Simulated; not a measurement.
# Li2O (111) on ZrC(111): work function and capacitance

How does Li2O (111) on ZrC(111) act as a gate dielectric or work-function layer?

Main program and level: unnamed code; plane-wave DFT, PBEsol, built-in PAW.

## Step 1: Set-up

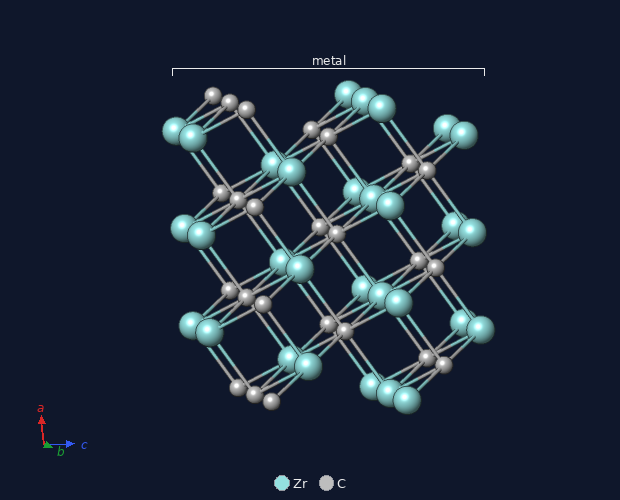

The cell as given, from the side, with the c axis across the page (zirconium light teal, carbon light grey). 3×2×1 cells are drawn. Some periodic images of atoms are drawn too.

The cell holds 7 atoms: 4 Zr and 3 C. Its edges and angles: a = 3.267 Å, b = 3.267 Å, c = 26.253 Å, α = 90.0°, β = 90.0°, γ = 120.0°. Vacuum lies along c.

Coordinates:

```cif
data_structure
_symmetry_space_group_name_H-M 'P 1'
_symmetry_Int_Tables_number 1
_cell_length_a 3.2668
_cell_length_b 3.2668
_cell_length_c 26.2532
_cell_angle_alpha 90.000
_cell_angle_beta 90.000
_cell_angle_gamma 120.000
_cell_volume 242.64
loop_
_atom_site_label
_atom_site_type_symbol
_atom_site_fract_x
_atom_site_fract_y
_atom_site_fract_z
_atom_site_occupancy
Zr1 Zr 0.66667 0.33333 0.34282 1
C2 C 0.00000 0.00000 0.39521 1
Zr3 Zr 0.33333 0.66667 0.44761 1
C4 C 0.66667 0.33333 0.50000 1
Zr5 Zr 0.00000 0.00000 0.55239 1
C6 C 0.33333 0.66667 0.60479 1
Zr7 Zr 0.66667 0.33333 0.65718 1
```

## Step 2: The bare metal

The metal alone, strained to the film's lattice, gives the work function from which the change is counted. The dipole correction removes the false field that a one-sided slab makes across the periodic vacuum, so each face gets a flat vacuum level of its own.

Input file input.yaml:

```yaml
crystal:
  lattice:
    - [3.26683333, 0.0, 0.0]
    - [-1.63341666, 2.82916065, 0.0]
    - [0.0, 0.0, 26.2532156102]
  atoms:
    - { symbol: Zr, position: [0.66666667, 0.33333333, 0.3428151482] }
    - { symbol: C, position: [0.0, 0.0, 0.3952100988] }
    - { symbol: Zr, position: [0.33333333, 0.66666667, 0.4476050494] }
    - { symbol: C, position: [0.66666667, 0.33333333, 0.5] }
    - { symbol: Zr, position: [0.0, 0.0, 0.5523949506] }
    - { symbol: C, position: [0.33333333, 0.66666667, 0.6047899012] }
    - { symbol: Zr, position: [0.66666667, 0.33333333, 0.6571848518] }
kpoints:
  mp_grid: { grid: [12, 12, 1] }
hamiltonian:
  xc: pbesol
scf:
  occupations: { method: fermi_dirac, width: 0.1 }
  convergence: { dr2_threshold: 1.0e-09 }
efield:
  axis: 3
  dipole_correction: true
  ramp_position: 0.97
  ramp_width: 0.06
relax:
  f_tol: 0.01
  max_steps: 90
  constraints: [{ sites: [0, 1, 2] }]
output:
  write_potential: true
  write_density: true
  volumetric_format: npy
```

Command:

```bash
$ dft run input.yaml --threads 4 --pin off --max-ram 8192MiB --backend cpu --events-out ev --progress --plain --runs-dir out
```

Numbers of over 12 decimals in the logs are rounded to 6 here.

Output:

```text
Engine: dft, x86_64-unknown-linux-gnu
Pseudopotentials: kind: paw
Pseudopotential: Zr, paw, valence charge 12, recommended cutoff 420 eV (normal), Zr.paw
Pseudopotential: C, paw, valence charge 4, recommended cutoff 420 eV (normal), C.paw
Functional definition: PBEsol
  exchange = pbesol_x
  correlation = pbesol_c
Crystal: 7 atoms, lattice volume = 242.643 Å³
Basis set: ecut = 420 eV, 4803 PW (Γ), exchange–correlation on 48×48×360 points (8 copies of the dense FFT grid, shifted against one another)
Bands: 37, of which v1, the nominal top of the filled ones, is band 30 counted from 1 (29 counted from 0)
Symmetry: 6 space group operations
k-points: 19 of 144 (time reversal used)
Non-local potential: Zr, projectors of the file, l = 0: 3, l = 1: 2, l = 2: 2, l = 3: 2
Non-local potential: C, projectors of the file, l = 0: 2, l = 1: 2, l = 2: 1
PAW form: soft (Blöchl's): semilocal exchange-correlation on the pseudo side does not see the compensation charge
PAW frozen core: Zr, regenerated for the run's functional, and the local potential with it (the file was generated under x = pbe(κ = 0.804, μ = 0.219515), c = pbe(β = 0.066725))
PAW frozen core: C, regenerated for the run's functional, and the local potential with it (the file was generated under x = pbe(κ = 0.804, μ = 0.219515), c = pbe(β = 0.066725))
PAW one-centre angular grid: Zr, 590 points (default); XC on 64 Gauss nodes
PAW one-centre angular grid: C, 110 points (default); XC on 64 Gauss nodes
Initial density: superposition of atomic densities (neutral atoms: chi_scale 0, normalization atom), corrected by the library's trained network
Initial wavefunctions: pseudopotential atomic-orbital guess
Functional: x = pbesol(κ = 0.804, μ = 0.123457), c = pbesol(β = 0.046)
SCF iter   1: F=—  HF=-17258.028229 eV  |F-HF|=—  |Δ(HF+E_count)|=         —  Δρ=5.80e-3  dr2=7.64e-1  ethr=1.77e-3  p=0.000 e·Å  D=1.67e-13 V/Å  ΔV_dip=-0.00 eV  dr2_dipole=1.17e-6  V_vac-E_F(+/−)=4.73/4.73 eV  ⟨swp⟩=6.9  Hψ=3214  notcnv=0
efield: sawtooth ramp at fractional position 0.9700 (set: `efield.ramp_position`, or a place that a band, a saddle search or an elastic batch's reference lends), width 0.0600; the density the first Hamiltonian is built on has a dipole p = 0.000 e·Å; the dipole correction subtracts the counter field D = 1.67e-13 V/Å, which shifts the + side's vacuum level by -0.00 eV against the − side's; the planar-averaged density in the ramp window peaks in size at 1.7e-5 e/Å³
preconditioner: auto → LDOS  [metal: Δε(μ)=0.039 eV  Ē_g=5.859 eV  σ=0.100 eV  W_gap=0.10  n_scr=18 (ndim 8)  ℏωp=12.6 eV  f_vac=0.512  D(μ)=5.98/eV (n_scr^D=16)  β→1.0]
SCF iter   2: F=—  HF=-17257.977835 eV  |F-HF|=—  |Δ(HF+E_count)|=   5.04e-2  Δρ=2.98e-3  dr2=2.93e-2  ethr=1.27e-3  p=-0.000 e·Å  D=-6.34e-5 V/Å  ΔV_dip=0.00 eV  dr2_dipole=1.93e-6  V_vac-E_F(+/−)=4.44/4.44 eV  ⟨swp⟩=2.6  Hψ=1031  notcnv=0
SCF iter   3: F=—  HF=-17257.977005 eV  |F-HF|=—  |Δ(HF+E_count)|=   8.30e-4  Δρ=9.84e-4  dr2=3.99e-3  ethr=4.88e-5  p=-0.000 e·Å  D=-1.75e-5 V/Å  ΔV_dip=0.00 eV  dr2_dipole=1.84e-7  V_vac-E_F(+/−)=4.44/4.44 eV  ⟨swp⟩=2.0  Hψ=1140  notcnv=0
SCF iter   4: F=—  HF=-17257.976685 eV  |F-HF|=—  |Δ(HF+E_count)|=   3.20e-4  Δρ=3.06e-4  dr2=3.71e-4  ethr=6.65e-6  p=-0.000 e·Å  D=-8.52e-6 V/Å  ΔV_dip=0.00 eV  dr2_dipole=4.55e-9  V_vac-E_F(+/−)=4.42/4.42 eV  ⟨swp⟩=2.1  Hψ=1048  notcnv=0
SCF iter   5: F=—  HF=-17257.976736 eV  |F-HF|=—  |Δ(HF+E_count)|=   5.02e-5  Δρ=1.15e-4  dr2=5.16e-5  ethr=6.18e-7  p=-0.000 e·Å  D=-3.97e-6 V/Å  ΔV_dip=0.00 eV  dr2_dipole=1.10e-9  V_vac-E_F(+/−)=4.41/4.41 eV  ⟨swp⟩=2.2  Hψ=1126  notcnv=0
SCF iter   6: F=—  HF=-17257.976749 eV  |F-HF|=—  |Δ(HF+E_count)|=   1.32e-5  Δρ=3.71e-5  dr2=4.35e-6  ethr=8.61e-8  p=-0.000 e·Å  D=-1.09e-6 V/Å  ΔV_dip=0.00 eV  dr2_dipole=1.32e-9  V_vac-E_F(+/−)=4.41/4.41 eV  ⟨swp⟩=2.2  Hψ=1150  notcnv=0
SCF iter   7: F=—  HF=-17257.976602 eV  |F-HF|=—  |Δ(HF+E_count)|=   1.47e-4  Δρ=8.02e-6  dr2=3.02e-7  ethr=7.26e-9  p=-0.000 e·Å  D=-4.39e-7 V/Å  ΔV_dip=0.00 eV  dr2_dipole=6.53e-11  V_vac-E_F(+/−)=4.40/4.40 eV  ⟨swp⟩=2.6  Hψ=1293  notcnv=0
SCF iter   8: F=—  HF=-17257.976602 eV  |F-HF|=—  |Δ(HF+E_count)|=   1.89e-7  Δρ=2.76e-6  dr2=4.18e-8  ethr=5.03e-10  p=-0.000 e·Å  D=-2.23e-7 V/Å  ΔV_dip=0.00 eV  dr2_dipole=1.23e-12  V_vac-E_F(+/−)=4.40/4.40 eV  ⟨swp⟩=2.7  Hψ=1340  notcnv=0
SCF iter   9: F=—  HF=-17257.976602 eV  |F-HF|=—  |Δ(HF+E_count)|=   4.89e-8  Δρ=9.37e-7  dr2=4.22e-9  ethr=6.96e-11  p=-0.000 e·Å  D=-6.37e-8 V/Å  ΔV_dip=0.00 eV  dr2_dipole=1.45e-12  V_vac-E_F(+/−)=4.40/4.40 eV  ⟨swp⟩=2.9  Hψ=1240  notcnv=0
SCF iter  10: F=-17257.976602 eV  HF=-17257.976602 eV  |F-HF|=1.96e-10  |Δ(HF+E_count)|=   2.85e-9  Δρ=3.56e-7  dr2=6.44e-10  ethr=1.67e-12  p=-0.000 e·Å  D=-2.07e-8 V/Å  ΔV_dip=0.00 eV  dr2_dipole=1.21e-14  V_vac-E_F(+/−)=4.40/4.40 eV  ⟨swp⟩=8.6  Hψ=4506  notcnv=0
SCF 1 converged in 10 iterations: F = -17257.976602 eV  dr2 = 6.44e-10
  greatest PAW one-centre occupation: 0.997 electrons in one spin orbital (limit 2), on the Zr atom at site 6 (counted from 0), in its partial waves of l = 0
relax step   1: F+E_penalty+E_count = -17257.97660218 eV  Δ(F+E_penalty+E_count) = +0.000e0 eV  max|allowed force component| = 2.026e0 eV/Å  Δτ_max = 0.0000 Å  (10 SCF iters, accepted)
Initial density: handed on by an earlier stage of this run
Initial wavefunctions: those handed on with the density
iter 1 solved again at ethr=1.03e-3 eV; its pass at ethr=3.10e-3 eV (dr2=6.20e-1 eV) is discarded
SCF iter   1: F=—  HF=-17258.282095 eV  |F-HF|=—  |Δ(HF+E_count)|=         —  Δρ=8.60e-3  dr2=4.14e-1  ethr=1.03e-3  p=0.000 e·Å  D=1.08e-8 V/Å  ΔV_dip=-0.00 eV  dr2_dipole=7.31e-2  V_vac-E_F(+/−)=4.39/4.39 eV  ⟨swp⟩=1.2  Hψ=2642  notcnv=0
efield: sawtooth ramp at fractional position 0.9700 (set: `efield.ramp_position`, or a place that a band, a saddle search or an elastic batch's reference lends), width 0.0600; the density the first Hamiltonian is built on has a dipole p = 0.000 e·Å; the dipole correction subtracts the counter field D = 1.08e-8 V/Å, which shifts the + side's vacuum level by -0.00 eV against the − side's; the planar-averaged density in the ramp window peaks in size at 7.2e-7 e/Å³
preconditioner: auto → LDOS  [metal: Δε(μ)=0.009 eV  Ē_g=5.993 eV  σ=0.100 eV  W_gap=0.02  n_scr=18 (ndim 8)  ℏωp=12.6 eV  f_vac=0.524  D(μ)=5.60/eV (n_scr^D=16)  β→1.0]
[...]
SCF iter   9: F=—  HF=-17258.256495 eV  |F-HF|=—  |Δ(HF+E_count)|=   7.42e-8  Δρ=2.45e-6  dr2=4.14e-8  ethr=3.43e-10  p=-0.005 e·Å  D=-3.63e-3 V/Å  ΔV_dip=0.10 eV  dr2_dipole=9.88e-9  V_vac-E_F(+/−)=4.50/4.40 eV  ⟨swp⟩=2.4  Hψ=1084  notcnv=0
SCF iter  10: F=—  HF=-17258.256495 eV  |F-HF|=—  |Δ(HF+E_count)|=   3.06e-8  Δρ=1.17e-6  dr2=4.59e-9  ethr=6.90e-11  p=-0.005 e·Å  D=-3.64e-3 V/Å  ΔV_dip=0.10 eV  dr2_dipole=6.24e-10  V_vac-E_F(+/−)=4.50/4.40 eV  ⟨swp⟩=2.0  Hψ=975  notcnv=0
SCF iter  11: F=-17258.256495 eV  HF=-17258.256495 eV  |F-HF|=1.40e-9  |Δ(HF+E_count)|=   1.66e-8  Δρ=4.16e-7  dr2=5.59e-10  ethr=1.67e-12  p=-0.005 e·Å  D=-3.64e-3 V/Å  ΔV_dip=0.10 eV  dr2_dipole=2.86e-11  V_vac-E_F(+/−)=4.50/4.40 eV  ⟨swp⟩=9.2  Hψ=4611  notcnv=0
SCF 3 converged in 11 iterations: F = -17258.256495 eV  dr2 = 5.59e-10
relax step   3: F+E_penalty+E_count = -17258.25649472 eV  Δ(F+E_penalty+E_count) = -3.135e-2 eV  max|allowed force component| = 8.664e-1 eV/Å  Δτ_max = 0.1343 Å  (11 SCF iters, accepted)
[...]
relax step   4: F+E_penalty+E_count = -17258.27768481 eV  Δ(F+E_penalty+E_count) = -2.119e-2 eV  max|allowed force component| = 6.382e-2 eV/Å  Δτ_max = 0.0425 Å  (10 SCF iters, accepted)
[...]
relax step   5: F+E_penalty+E_count = -17258.27792471 eV  Δ(F+E_penalty+E_count) = -2.399e-4 eV  max|allowed force component| = 2.180e-2 eV/Å  Δτ_max = 0.0099 Å  (9 SCF iters, accepted)
SCF iter   1: F=—  HF=-17258.278114 eV  |F-HF|=—  |Δ(HF+E_count)|=         —  Δρ=1.11e-4  dr2=2.43e-4  ethr=3.96e-6  p=-0.005 e·Å  D=-3.46e-3 V/Å  ΔV_dip=0.09 eV  dr2_dipole=7.18e-5  V_vac-E_F(+/−)=4.49/4.40 eV  ⟨swp⟩=1.1  Hψ=1009  notcnv=0
efield: sawtooth ramp at fractional position 0.9700 (set: `efield.ramp_position`, or a place that a band, a saddle search or an elastic batch's reference lends), width 0.0600; the density the first Hamiltonian is built on has a dipole p = -0.005 e·Å; the dipole correction subtracts the counter field D = -3.46e-3 V/Å, which shifts the + side's vacuum level by +0.09 eV against the − side's; the planar-averaged density in the ramp window peaks in size at 6.4e-7 e/Å³
preconditioner: auto → LDOS  [metal: Δε(μ)=0.056 eV  Ē_g=5.970 eV  σ=0.100 eV  W_gap=0.14  n_scr=18 (ndim 8)  ℏωp=12.6 eV  f_vac=0.521  D(μ)=5.23/eV (n_scr^D=16)  β→1.0]
SCF iter   2: F=—  HF=-17258.278103 eV  |F-HF|=—  |Δ(HF+E_count)|=   1.09e-5  Δρ=7.59e-5  dr2=5.14e-5  ethr=4.05e-7  p=-0.005 e·Å  D=-3.48e-3 V/Å  ΔV_dip=0.09 eV  dr2_dipole=5.57e-9  V_vac-E_F(+/−)=4.50/4.40 eV  ⟨swp⟩=2.0  Hψ=1026  notcnv=0
SCF iter   3: F=—  HF=-17258.278106 eV  |F-HF|=—  |Δ(HF+E_count)|=   3.09e-6  Δρ=1.62e-5  dr2=2.59e-6  ethr=8.57e-8  p=-0.005 e·Å  D=-3.47e-3 V/Å  ΔV_dip=0.09 eV  dr2_dipole=2.38e-8  V_vac-E_F(+/−)=4.50/4.40 eV  ⟨swp⟩=2.0  Hψ=988  notcnv=0
SCF iter   4: F=—  HF=-17258.277953 eV  |F-HF|=—  |Δ(HF+E_count)|=   1.53e-4  Δρ=3.38e-6  dr2=6.49e-8  ethr=4.31e-9  p=-0.005 e·Å  D=-3.48e-3 V/Å  ΔV_dip=0.09 eV  dr2_dipole=4.83e-10  V_vac-E_F(+/−)=4.50/4.40 eV  ⟨swp⟩=3.1  Hψ=1106  notcnv=0
SCF iter   5: F=—  HF=-17258.277953 eV  |F-HF|=—  |Δ(HF+E_count)|=   3.09e-8  Δρ=1.46e-6  dr2=9.07e-9  ethr=1.08e-10  p=-0.005 e·Å  D=-3.48e-3 V/Å  ΔV_dip=0.09 eV  dr2_dipole=2.98e-14  V_vac-E_F(+/−)=4.50/4.40 eV  ⟨swp⟩=3.1  Hψ=1294  notcnv=0
SCF iter   6: F=—  HF=-17258.277953 eV  |F-HF|=—  |Δ(HF+E_count)|=   2.47e-8  Δρ=4.96e-7  dr2=1.32e-9  ethr=1.51e-11  p=-0.005 e·Å  D=-3.49e-3 V/Å  ΔV_dip=0.09 eV  dr2_dipole=2.09e-11  V_vac-E_F(+/−)=4.50/4.40 eV  ⟨swp⟩=2.1  Hψ=951  notcnv=0
SCF iter   7: F=-17258.277953 eV  HF=-17258.277953 eV  |F-HF|=3.46e-10  |Δ(HF+E_count)|=   2.94e-9  Δρ=1.42e-7  dr2=1.13e-10  ethr=1.67e-12  p=-0.005 e·Å  D=-3.49e-3 V/Å  ΔV_dip=0.09 eV  dr2_dipole=1.18e-13  V_vac-E_F(+/−)=4.50/4.40 eV  ⟨swp⟩=8.4  Hψ=4294  notcnv=0
SCF 6 converged in 7 iterations: F = -17258.277953 eV  dr2 = 1.13e-10
relax step   6: F+E_penalty+E_count = -17258.27795323 eV  Δ(F+E_penalty+E_count) = -2.852e-5 eV  max|allowed force component| = 5.568e-4 eV/Å  Δτ_max = 0.0016 Å  (7 SCF iters, accepted)
NSCF: frozen V_eff on 19 k-points
the band table was solved once a step of the walk had ended and its energy, with any forces and stress, was formed, with the checks that follow a solve (3138 applications of the Hamiltonian). They found nothing against the state; the energy, forces and stress were not computed again (output.eigenvalues in the input reference)
WARN: The output density's exchange-correlation potential varies sharply where the density is thin. Do not read a vacuum level from v_tot or v_xc, or from such a field of the output density. On a cell that repeats whose density bears no net charge and no dipole along the vacuum's axis use v_es (v_loc + v_h of the components); under efield.dipole_correction with no amplitude use v_es + v_field, which holds any externa [...]
SCF converged after 7 iterations
Free energy (F): -17258.277953 eV
Harris-Foulkes:  -17258.277953 eV  (|F-HF|=3.46e-10)
Internal energy: -17258.104744 eV  (E = F + TS)
E sigma→0 (E₀):  -17258.191348 eV
Entropy (-TS):   -0.173210 eV (-24.744 meV/atom)
Fermi energy:    3.698342 eV
Dipole field:    D = -0.003491 V/Å  (p = -0.004682 e·Å, saw-weighted, corrected)
Work function:   Φ+ = 4.4955 eV   Φ− = 4.4038 eV
Levels:          The Fermi level and band energies are counted from a zero that moves with the ramp; work functions are not
--- Per-component energies (eV) ---
  E_band       = -915.755522
  E_kinetic    = 1602.741110
  E_local      = -61565.899314  (includes V_loc(G=0)·N_el)
  E_nonlocal   = 402.414884
  E_hartree    = 29966.324752
  E_xc         = -789.004019
  E_vxc        = -944.722137  (∫ρ·V_xc dr)
  E_paw        = -11883.585177  (= ΣΔE_a)
  E_vpaw       = -342.925485  (= ΣTr[D̂ρ^β])
  E_aug_tail   = 0.000114  (compensation charges beyond the density's cutoff)
  E_efield     = 0.000008  (sawtooth field / dipole correction)
  E_vefield    = -0.015533  (∫n·V_field dr)
  E_ewald      = 25008.176716
  E_core_change = 0.726183  (= ΣΔE_core)
  E_smearing   = -0.173210  (= −TS)
  E_closure    = 0.000000  (closes the sum)
  Σ components = -17258.277953   (vs F -17258.277953, Δ=0.00e0)
--- Forces (eV/Å), atoms counted from 1 ---
  atom   1  Zr    -0.00000000     0.00000000     2.19797837
  atom   2  C     -0.00000000    -0.00000000    -1.76682479
  atom   3  Zr    -0.00000000    -0.00000000    -0.43056322
  atom   4  C      0.00000000     0.00000000    -0.00028119
  atom   5  Zr     0.00000000     0.00000000    -0.00034085
  atom   6  C      0.00000000     0.00000000    -0.00053245
  atom   7  Zr     0.00000000     0.00000000     0.00055679
  max |Σ_I F_I| component: 7.33e-6 eV/Å
--- Band table (eV; the first three rows and the last of 19) ---
  k-point 0: bands = [... 26 lower, 2.6294, 2.6294, 3.0802, 3.2591, 4.0965, 4.6065, 4.6065, 5.4464, ... 3 higher]
  k-point 1: bands = [... 26 lower, 2.2120, 2.5748, 3.1397, 3.3003, 4.1008, 4.3632, 4.7428, 5.0496, ... 3 higher]
  k-point 2: bands = [... 26 lower, 1.7172, 2.4399, 3.0663, 3.3130, 3.5802, 4.4588, 4.6775, 5.1407, ... 3 higher]
  k-point 18: bands = [... 26 lower, 1.0670, 1.2684, 3.5930, 3.6718, 3.9542, 4.1576, 5.8747, 6.4728, ... 3 higher]
--- Relaxed structure (6 steps of the walk, 6 accepted, 0 SCFs on fresh bases) ---
  F+E_penalty+E_count = -17258.27795323 eV   max|allowed force component| = 5.568e-4 eV/Å
  atoms:
    - { symbol: Zr, position: [0.666667, 0.333333, 0.342815] }
    - { symbol: C, position: [5.2112509285377527e-17, 5.286776313154905e-17, 0.395210] }
    - { symbol: Zr, position: [0.333333, 0.666667, 0.447605] }
    - { symbol: C, position: [0.666667, 0.333333, 0.498947] }
    - { symbol: Zr, position: [5.2112509286722387e-17, 5.2867763130204207e-17, 0.547963] }
    - { symbol: C, position: [0.333333, 0.666667, 0.604916] }
    - { symbol: Zr, position: [0.666667, 0.333333, 0.647788] }
```

The job ended after 67 s (4 threads of Intel Xeon at 2.50GHz (Skylake/Cascade Lake), shared host; peak memory 0.65 GiB; 2.7 min of CPU time).

Relaxation path:

```csv
step,energy less that of the first step (eV),largest force component (eV/Å)
1,0.0000,2.0260
2,-0.2485,1.2619
3,-0.2799,0.8664
4,-0.3011,0.0638
5,-0.3013,0.0218
6,-0.3014,0.0006
```

Forces are held to the 6 operations that the run works with; a distortion that breaks them can't arise in this run.

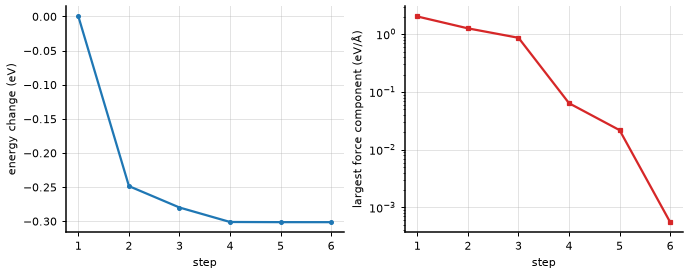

Energy and largest force along the relaxation.

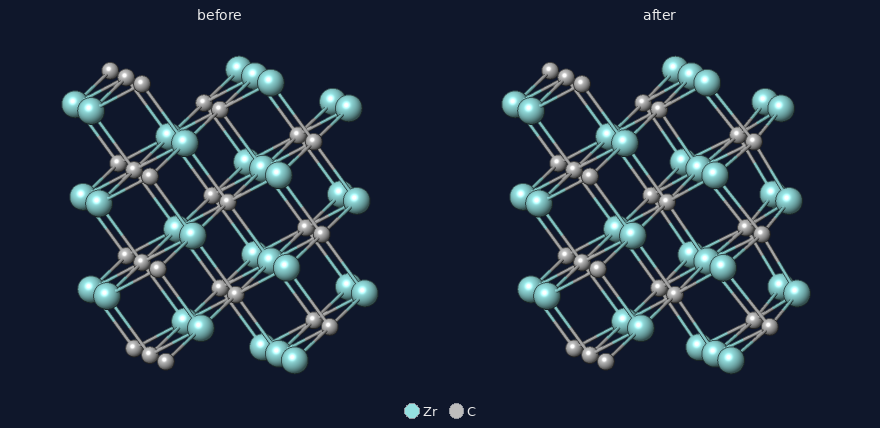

The structure before and after the relaxation, drawn at the same scale.

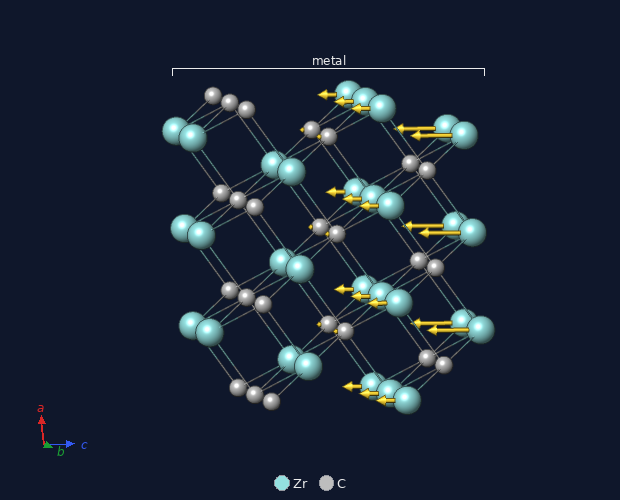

Displacements in the relaxation, exaggerated; the longest in the cell stands for 0.25 Å. 3×2×1 cells are drawn. Some periodic images of atoms are drawn too.

The atoms that moved most (Å):

```csv
atom,dx,dy,dz,length
Zr7,0.000,0.000,-0.247,0.247
Zr5,0.000,0.000,-0.116,0.116
C4,0.000,0.000,-0.028,0.028
```

Numbers from this step:

```
energy at zero smearing        : -17258.1913 eV
work function, upper face      : 4.496 eV
work function, lower face      : 4.404 eV
dipole along the normal        : -0.004682 e·Å
step between the vacuum levels : 0.09167 eV
```

Running mean over 2.751 and then 2.667 Å of the planar mean; the ramp of the sawtooth is left out. Electron's electrostatic potential energy less the Fermi level against z:

```csv
z (Å),electron's electrostatic potential energy less the Fermi level (eV)
4,4.39
6,3.52
8,-4.02
10,-9.54
12,-9.99
14,-10.2
16,-10.3
18,-4.28
20,3.56
22,4.48
```

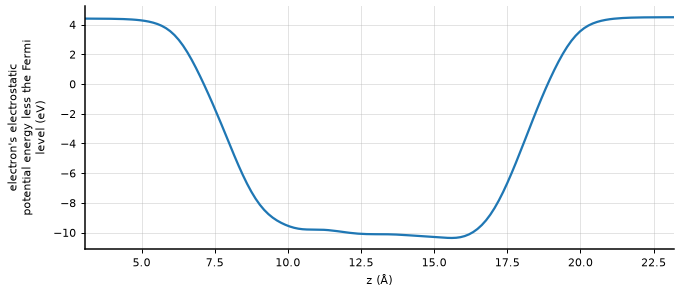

Electron's electrostatic potential energy less the Fermi level, plotted against z.

The relaxation took 6 steps and lowered the energy by 0.30 eV; the largest force on the free atoms ends at 5.6e-4 eV/Å.

The work function of the upper face is 4.50 eV.

(Continued in part 2 of 4.)

[Logs are printed without paths, hosts, clocks, repeated set-up lines and the standing remarks that a program may print on its own settings, such as how far it seeks lower states.]

[Hosts, paths, dates, database ids (printed as entryN), source tags and the programs' standing remarks are cut or masked in the printed files.]

[Maps of the electrostatic potential energy from the program leave out the sawtooth potential of an applied field or a dipole correction, so their vacuum need not be flat; planar profiles and work functions include it.]
